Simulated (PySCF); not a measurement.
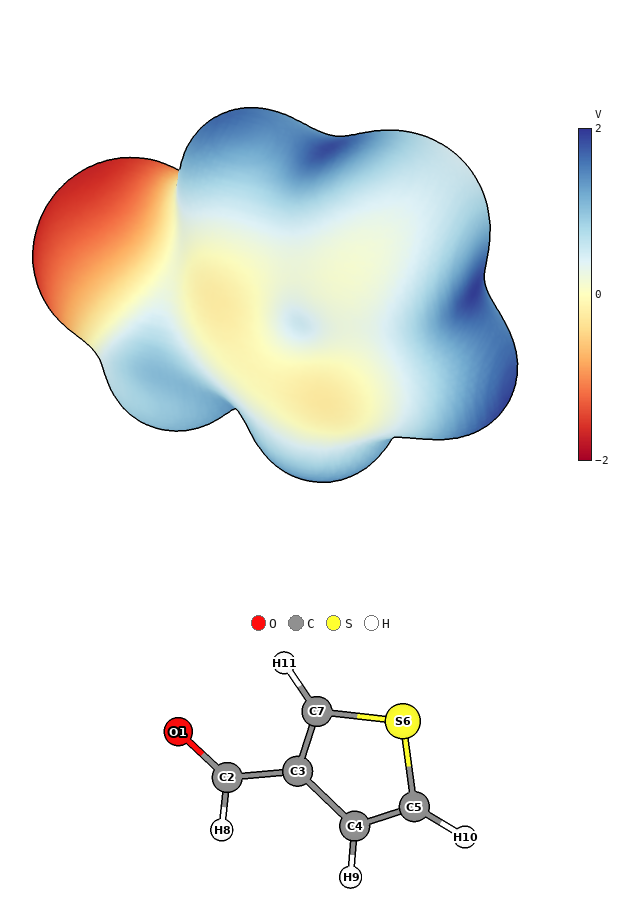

Figure. C5H4OS. The electrostatic potential painted on the density surface at 0.004 e/bohr³, seen at a tilt; the colour scale runs from red (negative) to blue (positive). The bare structure is drawn below in the same view.

Geometry: GFN2-xTB.

These are results of KT2/pcSseg-1, SCF density, gas phase, non-relativistic (PySCF 2.14.0), not measurements.

Input file:

```
{"job": {"kind": "nmr", "xc": "KT2", "basis": "pcSseg-1", "pop": false}, "charge": 0, "multiplicity": 1}
O     -2.789860     0.210531    -0.078232
C     -1.800594    -0.433515     0.166510
C     -0.427769     0.018604    -0.013919
C      0.724061    -0.767343     0.278250
C      1.878287    -0.110773     0.022350
S      1.598584     1.481925    -0.580440
C     -0.087684     1.261162    -0.487959
H     -1.872962    -1.465053     0.565612
H      0.674933    -1.771536     0.658951
H      2.885382    -0.455557     0.146804
H     -0.760681     2.042237    -0.781782
```

Run with:

```sh
OMP_NUM_THREADS=1 python ens_run.py task.json out
```

Which sites attract a positive test charge, and which a negative one?

Answer. A positive charge is drawn to the negative regions and a negative charge to the positive ones. The most negative region (about −1.8 V, or −42 kcal/mol for a unit charge) lies over O1, the most positive (about +1.9 V, or +44 kcal/mol for a unit charge) over S6 and H10. O1 is a likely acceptor of a hydrogen bond.

How polar is the molecule by this calculation?

Answer. Its dipole moment is 3.18 D.

The KT2/pcSseg-1 NMR shielding run behind this (11 atoms in its input) took 25 s on one thread of Arm Neoverse V1, with a peak memory of 0.56 GiB. The host was shared with other jobs.
